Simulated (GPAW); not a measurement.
## F K ELNES/XANES of KCdF3 (Pm-3m) from DFT

What does one-electron theory with a core hole give for the F K edge of KCdF3 (Pm-3m)?

Calculated with GPAW 26.7.0; X-ray absorption from dipole matrix elements to empty bands, plane-wave PAW LDA.

### Step 1. Set-up

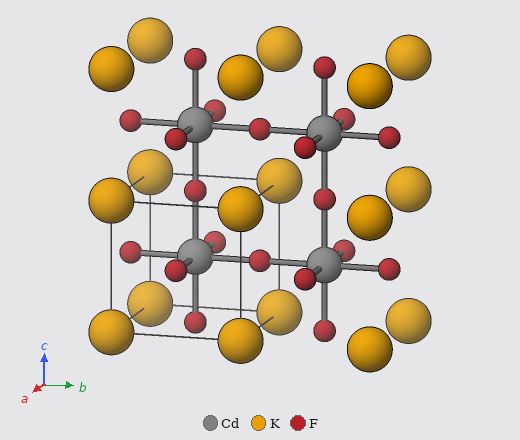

The starting structure, seen slightly off an axis (cadmium grey, potassium orange, fluorine red). 1×2×2 cells are drawn. Some periodic images of atoms are drawn too.

As a file:

```xyz
5
Lattice="4.3821 0.0000 0.0000 0.0000 4.3821 0.0000 0.0000 0.0000 4.3821" Properties=species:S:1:pos:R:3 pbc="T T T"
Cd    2.1910    2.1910    2.1910
K     0.0000    0.0000    0.0000
F     2.1910    2.1910    0.0000
F     2.1910    0.0000    2.1910
F     0.0000    2.1910    2.1910
```

### Step 2. Ground state of the crystal

The ground state comes first: it tells whether the system has a gap, which decides how the excited electron is treated.

File scf.py:

```python
import numpy as np
from ase import Atoms
from ase.parallel import parprint, paropen
from gpaw import GPAW, PW, FermiDirac, Mixer, MixerDif, setup_paths
from gpaw.test import gen
setup_paths.insert(0, '.')
gen('F', name='nch1s', xcname='LDA', corehole=(1, 0, 0), write_xml=True)
from gpaw.mpi import world
world.barrier()

atoms = Atoms('CdKF3',
    cell=[[4.38208902, 0, 0],
     [0, 4.38208902, 0],
     [0, 0, 4.38208902]],
    scaled_positions=[[0.5, 0.5, 0.5],
     [0, 0, 0],
     [0.5, 0.5, 0],
     [0.5, 0, 0.5],
     [0, 0.5, 0.5]],
    pbc=True)
atoms.calc = calc = GPAW(legacy_gpaw=True, mode=PW(500, force_complex_dtype=True), xc='LDA', setups={2: 'nch1s'},
    kpts={'size': (6, 6, 6), 'gamma': True}, occupations=FermiDirac(0.05),
    charge=0, mixer=Mixer(0.1, 5, 50), maxiter=150,
    convergence={'density': 0.0001, 'eigenstates': 1e-6}, txt='scf.txt')
energy = atoms.get_potential_energy() + calc.get_reference_energy()
ef = calc.get_fermi_level()
out = dict(energy=energy, fermi=ef, forces=atoms.get_forces().tolist())
parprint(f'all-electron energy {energy:.4f} eV, Fermi level {ef:.4f} eV')
ev = np.array([[calc.get_eigenvalues(k, s) for k in range(len(calc.get_ibz_k_points()))] for s in range(calc.get_number_of_spins())])
out['homo'], out['lumo'], out['counts'] = ev[ev < ef].max(), ev[ev > ef].min(), sorted(set((ev < ef).sum((0, 2)).tolist()))
out['filled'] = (ev[:, 0] < ef).sum(1).tolist()
import json
with paropen('out.json', 'w') as f:
    json.dump(out, f)
```

Started as:

```sh
OMP_NUM_THREADS=1 mpirun -n 4 gpaw python scf.py
```

Numbers of over 12 decimals in the logs are rounded to 6 here.

Log:

```text
Input parameters:
  convergence: {density: 0.0001,
                eigenstates: 1e-06}
  kpts: {gamma: True,
         size: (6, 6, 6)}
  maxiter: 150
  mixer: {backend: pulay,
          beta: 0.1,
          method: separate,
          nmaxold: 5,
          weight: 50}
  mode: {ecut: 500.0,
         force_complex_dtype: True,
         name: pw}
  occupations: {fixmagmom: False,
                name: fermi-dirac,
                width: 0.05}
  setups: {2: nch1s}

Initialize ...

[... PAW data sets ...]

Reference energy: -176473.513010  # eV

Spin-paired calculation

[... convergence settings ...]
Symmetries present (total): 16
  [... symmetry matrices ...]

216 k-points: 6 x 6 x 6 Monkhorst-Pack grid + [1/12,1/12,1/12]
40 k-points in the irreducible part of the Brillouin zone
       k-points in crystal coordinates                weights
   0:     0.00000000    0.00000000    0.00000000          1/216
   1:     0.00000000    0.00000000    0.16666667          2/216
   2:     0.00000000    0.00000000    0.33333333          2/216
   3:     0.00000000    0.00000000    0.50000000          1/216
   4:     0.16666667    0.00000000    0.00000000          4/216
   5:     0.16666667    0.00000000    0.16666667          8/216
   6:     0.16666667    0.00000000    0.33333333          8/216
   7:     0.16666667    0.00000000    0.50000000          4/216
   8:     0.16666667    0.16666667    0.00000000          4/216
   9:     0.16666667    0.16666667    0.16666667          8/216
          ...
  39:     0.50000000    0.50000000    0.50000000          1/216

Wave functions: Plane wave expansion
  Cutoff energy: 500.000 eV
  Number of coefficients (min, max): 2103, 2176
  Pulay-stress correction: 0.000000 eV/Ang^3 (de/decut=0.000000)
  Using FFTW library
  Wavefunction extrapolation:
    Improved wavefunction reuse through dual PAW basis

Occupation numbers: Fermi-Dirac:
  width: 0.0500  # eV

Eigensolver
   Davidson(niter=2)

Densities:
  Coarse grid: 24*24*24 grid
  Fine grid: 48*48*48 grid
  Total Charge: 0.000000

Density mixing:
  Method: separate
  Backend: pulay
  Linear mixing parameter: 0.1
  old densities: 5
  Width of damping distribution: 1.1
  Damping of long wavelength oscillations: 50

[... Hamiltonian set-up ...]
Number of atoms: 5
Number of atomic orbitals: 26
Number of bands in calculation: 26
Number of valence electrons: 42
Bands to converge: occupied

... initialized

Initializing position-dependent things.

Density initialized from atomic densities
Creating initial wave functions:
  26 bands from LCAO basis set

Positions:
   0 Cd     2.191045    2.191045    2.191045    ( 0.0000,  0.0000,  0.0000)
   1 K      0.000000    0.000000    0.000000    ( 0.0000,  0.0000,  0.0000)
   2 F      2.191045    2.191045    0.000000    ( 0.0000,  0.0000,  0.0000)
   3 F      2.191045    0.000000    2.191045    ( 0.0000,  0.0000,  0.0000)
   4 F      0.000000    2.191045    2.191045    ( 0.0000,  0.0000,  0.0000)

Unit cell:
           periodic     x           y           z      points  spacing
  1. axis:    yes    4.382089    0.000000    0.000000    24     0.1826
  2. axis:    yes    0.000000    4.382089    0.000000    24     0.1826
  3. axis:    yes    0.000000    0.000000    4.382089    24     0.1826

  Lengths:   4.382089   4.382089   4.382089
  Angles:   90.000000  90.000000  90.000000

Effective grid spacing dv^(1/3) = 0.1826

iter:   1   -23.439937
iter:   2   -22.606706   -1.35  -1.20
iter:   3   -21.744168   -0.78  -1.29
iter:   4   -21.697374   -1.87  -1.50
iter:   5   -21.652383   -2.06  -1.91
iter:   6   -21.653415   -2.89  -2.66
iter:   7   -21.649273c  -3.40  -2.58
iter:   8   -21.649992c  -3.55  -3.19
iter:   9   -21.649237c  -3.79  -3.08
iter:  10   -21.649196c  -5.85  -3.67
iter:  11   -21.649197c  -5.68  -4.24c
iter:  12   -21.649194c  -6.22c -4.16c

Converged after 12 iterations.

Dipole moment: (-0.000000, -0.000000, -0.000000) |e|*Ang

Energy contributions relative to reference atoms: (reference = -176473.513010)

Kinetic:        +34.305847
Potential:      -31.006705
External:        +0.000000
XC:             -24.866913
Entropy (-ST):   -0.000000
Local:           -0.081423
SIC:             +0.000000
--------------------------
Free energy:    -21.649194
Extrapolated:   -21.649194

Showing only first 2 kpts
 Kpt  Band  Eigenvalues  Occupancy
  0    19     -1.09428    2.00000
  0    20     -1.09428    2.00000
  0    21      3.50812    0.00000
  0    22      9.03184    0.00000

  1    19     -1.06396    2.00000
  1    20     -1.06396    2.00000
  1    21      3.97947    0.00000
  1    22      8.68413    0.00000

Fermi level: 2.00561

Gap: 2.736 eV
Transition (v -> c):
  (s=0, k=35, n=20, [0.50, 0.33, 0.50]) -> (s=0, k=0, n=21, [0.00, 0.00, 0.00])
Direct/indirect transitions are different
Direct gap: 4.602 eV
Transition at: (s=0, k=0, n=20, [0.00, 0.00, 0.00])

Forces in eV/Ang:
  0 Cd    0.00000   -0.00000    0.00000
  1 K     0.00000    0.00000    0.00000
  2 F     0.00000    0.00000    0.00000
  3 F    -0.00000    0.00000    0.00000
  4 F     0.00000   -0.00000    0.00000
Scalar-relativistic atomic LDA calculation for F (Fluorine, Z=9)
Core hole in 1s state (1s occupation: 2.0)
300 radial gridpoints.
|------------------------------------------------|
|------------------------------------------------|
[... the atom generator's iteration count ...]

Energy contributions:
-------------------------
Kinetic:      +98.924702
XC:            -9.628727
Potential:   -188.480882
-------------------------
Total:        -99.184907

state      eigenvalue         ekin         rmax
-----------------------------------------------
1s^2.0 :   -24.213779    36.855229        0.115
2s^2.0 :    -1.089490     4.159703        0.767
2p^5.0 :    -0.415007     3.378968        0.703
-----------------------------------------------
(units: Bohr and Hartree)

Generating PAW setup
Kinetic energy of the core from tauc = 73.784289
Cutoffs:
rc(s)=1.200
rc(p)=1.200
rc(d)=1.200
rc(vbar)=1.080
rc(comp)=1.200
rc(nct)=1.200

Kinetic energy of the core states: 73.710458
Charge: 0.0
Core electrons: 2.0
Valence electrons: 7.0
Pseudo-core charge: 0.000387
Shape function alpha=6.944
Pseudo-electron charge 6.013308
state    eigenvalue         norm
--------------------------------
2s(2) :    -1.089490     1.062936
*s    :    -0.089490
2p(5) :    -0.415007     0.777410
*p    :     0.584993
*d    :     0.000000
--------------------------------

Diagonalizing with gridspacing h=0.050

state   all-electron     PAW
-------------------------------
2s:      -1.089490    -1.091166
2p:      -0.415007    -0.417133
*d:                    0.051257
*f:                    0.077758
-------------------------------
all-electron energy -176495.1622 eV, Fermi level 2.0056 eV
```

Wall time 11 s (4 MPI ranks of Intel Xeon Platinum 8488C (Sapphire Rapids), shared host); peak memory 0.2 GiB; 42 s of CPU time.

The mesh shows a gap of 2.74 eV, so the hole is first treated in a charged cell, without the excited electron.

### Step 3. Spectrum without a core hole, F atom 3

Without a hole the spectrum is the empty density of states of the right symmetry on the absorber, weighted by matrix elements. It needs only the small cell and serves as the baseline. The data set with a hole of occupation 0 only carries the core orbital.

The absorber has 2 Cd at 2.19 Å (linear, site symmetry 4/mmm).

File xas.py:

```python
import numpy as np
from ase import Atoms
from ase.parallel import parprint, paropen
from gpaw import GPAW, PW, FermiDirac, Mixer, MixerDif, setup_paths
from gpaw.test import gen
setup_paths.insert(0, '.')
gen('F', name='nch1s', xcname='LDA', corehole=(1, 0, 0), write_xml=True)
from gpaw.mpi import world
world.barrier()

atoms = Atoms('CdKF3',
    cell=[[4.38208902, 0, 0],
     [0, 4.38208902, 0],
     [0, 0, 4.38208902]],
    scaled_positions=[[0.5, 0.5, 0.5],
     [0, 0, 0],
     [0.5, 0.5, 0],
     [0.5, 0, 0.5],
     [0, 0.5, 0.5]],
    pbc=True)
atoms.calc = calc = GPAW(legacy_gpaw=True, mode=PW(500, force_complex_dtype=True), xc='LDA', setups={2: 'nch1s'},
    kpts={'size': (6, 6, 6), 'gamma': True}, occupations=FermiDirac(0.02),
    charge=0, mixer=Mixer(0.1, 5, 50), maxiter=150,
    convergence={'density': 0.0001, 'eigenstates': 1e-6}, txt='scf.txt')
energy = atoms.get_potential_energy() + calc.get_reference_energy()
ef = calc.get_fermi_level()
out = dict(energy=energy, fermi=ef, forces=atoms.get_forces().tolist())
parprint(f'all-electron energy {energy:.4f} eV, Fermi level {ef:.4f} eV')
ev = np.array([[calc.get_eigenvalues(k, s) for k in range(len(calc.get_ibz_k_points()))] for s in range(calc.get_number_of_spins())])
out['homo'], out['lumo'], out['counts'] = ev[ev < ef].max(), ev[ev > ef].min(), sorted(set((ev < ef).sum((0, 2)).tolist()))
out['filled'] = (ev[:, 0] < ef).sum(1).tolist()

from ase.units import Ha
from gpaw.xas import dipole_matrix_elements
nb = int(calc.get_number_of_electrons() / 2) + 53
top, nb = nb, nb + 8 + nb // 12
nscf = calc.fixed_density(kpts={'size': (5, 5, 5), 'gamma': True}, nbands=nb,
    convergence={'bands': top, 'eigenstates': 5e-3}, maxiter=60, txt='nscf.txt')
cell = atoms.cell.array
ops = [cell.T @ U.T @ np.linalg.inv(cell.T) for U in nscf.wfs.kd.symmetry.op_scc]
filled = [21]  # bands filled in the ground state, by spin
E = np.arange(-25, 34, 0.1)
fwhm = np.interp(E, [4, 25], [0.9, 3.5])
Y, X, zero, highest = 0, 0, 1e9, 1e9
for spin in range(nscf.get_number_of_spins()):
    wfs = nscf.wfs
    mine = wfs.bd.get_slice()  # this rank's bands
    A = dipole_matrix_elements(wfs.setups[2])
    eps = np.zeros((wfs.kd.nibzkpts, nb))
    d = np.zeros((3, A.shape[1], wfs.kd.nibzkpts, nb), complex)
    for kpt in wfs.kpt_u:
        if kpt.s == spin and 2 in kpt.P_ani:
            eps[kpt.k, mine] = kpt.eps_n * Ha
            d[:, :, kpt.k, mine] = (kpt.weight * wfs.nspins / 2) ** 0.5 * np.inner(A, kpt.P_ani[2])
    world.sum(eps)
    world.sum(d)
    T = np.einsum('amkn,bmkn->abkn', d, d.conj()).real
    T = sum(np.einsum('ai,ijkn,bj->abkn', R, T, R) for R in ops) / len(ops)
    empty = np.ones_like(eps, bool) & (np.arange(nb) >= filled[spin])
    zero, highest = min(zero, eps[empty].min()), min(highest, eps[:, top - 1].min())
    lines = [(eps, T, empty)] if spin == 0 else lines + [(eps, T, empty)]
for eps, T, empty in lines:
    f = np.einsum('aakn->akn', T).reshape(3, -1)
    x = eps.ravel() - zero
    w = np.interp(x, E, fwhm) / 2.35482
    g = np.exp(-0.5 * ((E[:, None] - x) / w) ** 2) / (w * (2 * np.pi) ** 0.5)
    Y = Y + (f * empty.ravel()) @ g.T
    X = X + (f * ~empty.ravel()) @ g.T
out.update(E=E.round(2).tolist(), xas=Y.tolist(), xes=X.tolist(), zero=zero, valid=highest - zero, nk=len(eps), nb=nb)
for i in range(0, len(E), 10):
    parprint(f'{E[i]:7.2f}', *(f'{v:10.3e}' for v in Y[:, i]))
import json
with paropen('out.json', 'w') as f:
    json.dump(out, f)
```

Started as:

```sh
OMP_NUM_THREADS=1 mpirun -n 4 gpaw python xas.py
```

Log:

```text
Input parameters:
  convergence: {density: 0.0001,
                eigenstates: 1e-06}
  kpts: {gamma: True,
         size: (6, 6, 6)}
  maxiter: 150
  mixer: {backend: pulay,
          beta: 0.1,
          method: separate,
          nmaxold: 5,
          weight: 50}
  mode: {ecut: 500.0,
         force_complex_dtype: True,
         name: pw}
  occupations: {fixmagmom: False,
                name: fermi-dirac,
[...]
*p    :     0.584993
*d    :     0.000000
--------------------------------

Diagonalizing with gridspacing h=0.050

state   all-electron     PAW
-------------------------------
2s:      -1.089490    -1.091166
2p:      -0.415007    -0.417133
*d:                    0.051257
*f:                    0.077758
-------------------------------
all-electron energy -176495.1622 eV, Fermi level 1.7556 eV
[...]
32.00  3.299e-05  3.299e-05  6.227e-05
  33.00  3.261e-05  3.261e-05  4.983e-05
[key lines of the parts left out:]
Converged after 12 iterations.
Dipole moment: (-0.000000, -0.000000, -0.000000) |e|*Ang
Free energy:    -21.649194
Fermi level: 1.75560
```

Elapsed: 17 s, on 4 MPI ranks; peak memory 0.25 GiB; 66 s of CPU time.

The F K spectrum, F atom 3, no core hole (energy from the lowest empty level; intensity scaled to a mean of 1 over the first 20 eV):

| E (eV) | intensity |
| --- | --- |
| -2.0 | 0.00 |
| -0.5 | 0.00 |
| 1.0 | 0.17 |
| 2.5 | 0.91 |
| 4.0 | 0.84 |
| 5.5 | 1.65 |
| 7.0 | 2.54 |
| 8.5 | 1.22 |
| 10.0 | 1.51 |
| 11.5 | 0.75 |
| 13.0 | 0.32 |
| 14.5 | 0.58 |
| 16.0 | 1.16 |
| 17.5 | 1.07 |
| 19.0 | 0.61 |
| 20.5 | 0.58 |
| 22.0 | 0.75 |
| 23.5 | 0.88 |
| 25.0 | 1.02 |
| 26.5 | 1.17 |
| 28.0 | 1.33 |
| 29.5 | 1.38 |
| 31.0 | 1.16 |

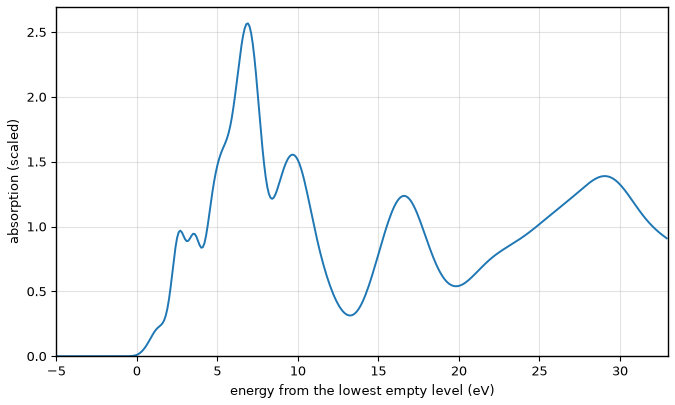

The F K edge, F atom 3, no core hole: main maxima at 6.9, 9.7 and 16.6 eV.

Main maxima below 24 eV (height): 2.7 eV (0.97), 3.5 eV (0.94), 6.9 eV (2.57), 9.7 eV (1.55) and 16.6 eV (1.24). A K edge sees empty p states on the absorber.

The same matrix elements for filled bands give the F K emission of F atom 3 (ground-state approximation; energy from the lowest empty level, largest value 1):

| E (eV) | emission |
| --- | --- |
| -24.0 | 0.00 |
| -22.5 | 0.00 |
| -21.0 | 0.00 |
| -19.5 | 0.00 |
| -18.0 | 0.00 |
| -16.5 | 0.00 |
| -15.0 | 0.00 |
| -13.5 | 0.00 |
| -12.0 | 0.00 |
| -10.5 | 0.00 |
| -9.0 | 0.07 |
| -7.5 | 0.07 |
| -6.0 | 0.15 |
| -4.5 | 0.95 |
| -3.0 | 0.08 |
| -1.5 | 0.00 |
| 0.0 | 0.00 |
| 1.5 | 0.00 |
| 3.0 | 0.00 |

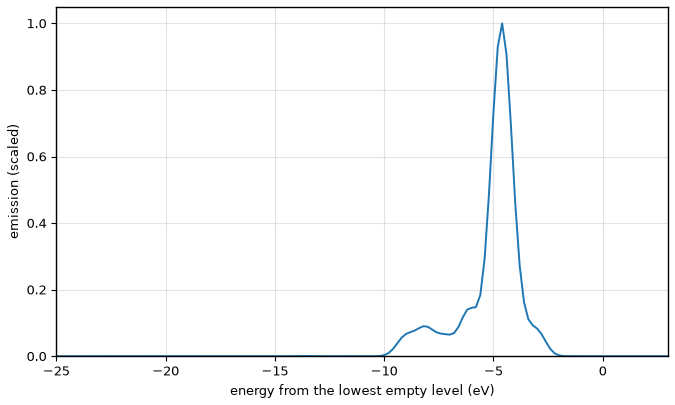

X-ray emission from the filled bands.

Emission maxima: -4.6 eV (1.00).

### Step 4. Reference energy of the supercell

The photon energy needs a difference of total energies, so the cell and mesh of the coming hole run are first run without a hole.

Changes to scf.py since step 2:

```diff
@@ -10,14 +10,19 @@
 
-atoms = Atoms('CdKF3',
-    cell=[[4.38208902, 0, 0],
-     [0, 4.38208902, 0],
-     [0, 0, 4.38208902]],
-    scaled_positions=[[0.5, 0.5, 0.5],
+atoms = Atoms('Cd2K2F6',
+    cell=[[4.38208902, 0, 4.38208902],
+     [0, 4.38208902, 4.38208902],
+     [0, -4.38208902, 4.38208902]],
+    scaled_positions=[[0.5, 0.25, 0.75],
+     [0.5, 0.75, 0.25],
      [0, 0, 0],
+     [0, 0.5, 0.5],
+     [0.5, 0, 0.5],
      [0.5, 0.5, 0],
-     [0.5, 0, 0.5],
-     [0, 0.5, 0.5]],
+     [0.5, 0, 0],
+     [0.5, 0.5, 0.5],
+     [0, 0.5, 0],
+     [0, 0, 0.5]],
     pbc=True)
-atoms.calc = calc = GPAW(legacy_gpaw=True, mode=PW(500, force_complex_dtype=True), xc='LDA', setups={2: 'nch1s'},
-    kpts={'size': (6, 6, 6), 'gamma': True}, occupations=FermiDirac(0.05),
+atoms.calc = calc = GPAW(legacy_gpaw=True, mode=PW(500, force_complex_dtype=True), xc='LDA', setups={4: 'nch1s'},
+    kpts={'size': (4, 4, 4), 'gamma': True}, occupations=FermiDirac(0.02),
     charge=0, mixer=Mixer(0.1, 5, 50), maxiter=150,
```

Started as:

```sh
OMP_NUM_THREADS=1 mpirun -n 4 gpaw python scf.py
```

Log:

```text
Input parameters:
  convergence: {density: 0.0001,
                eigenstates: 1e-06}
  kpts: {gamma: True,
         size: (4, 4, 4)}
  maxiter: 150
  mixer: {backend: pulay,
          beta: 0.1,
          method: separate,
          nmaxold: 5,
          weight: 50}
  mode: {ecut: 500.0,
         force_complex_dtype: True,
         name: pw}
  occupations: {fixmagmom: False,
                name: fermi-dirac,
[...]
2s(2) :    -1.089490     1.062936
*s    :    -0.089490
2p(5) :    -0.415007     0.777410
*p    :     0.584993
*d    :     0.000000
--------------------------------

Diagonalizing with gridspacing h=0.050

state   all-electron     PAW
-------------------------------
2s:      -1.089490    -1.091166
2p:      -0.415007    -0.417133
*d:                    0.051257
*f:                    0.077758
-------------------------------
all-electron energy -352990.3181 eV, Fermi level 1.7558 eV
[key lines of the parts left out:]
Converged after 12 iterations.
Dipole moment: (-0.000000, 0.000000, -0.000000) |e|*Ang
Free energy:    -43.292091
Fermi level: 1.75582
```

Elapsed: 18 s, on 4 MPI ranks; peak memory 0.26 GiB.

Reference energy: -352990.318 eV with the cores included.

(Part 1 of 3 ends here.)

[Banner, clock and machine lines of the logs are left out without a mark of their own.]

[Logs are printed without paths, hosts, clocks, repeated set-up lines and the standing remarks that a program may print on its own settings, such as how far it seeks lower states.]

[Hosts, paths, dates, database ids (printed as entryN), source tags and the programs' standing remarks are cut or masked in the printed files.]

[Lists of maxima count a maximum above −3 eV only where it reaches 4 % of the highest in the window and stands out from its surroundings by 2 % of it (1.5 % where it reaches 55 %); shoulders and weaker maxima are passed over, and of the rest the first, up to two pre-edge ones and the few strongest are named.]
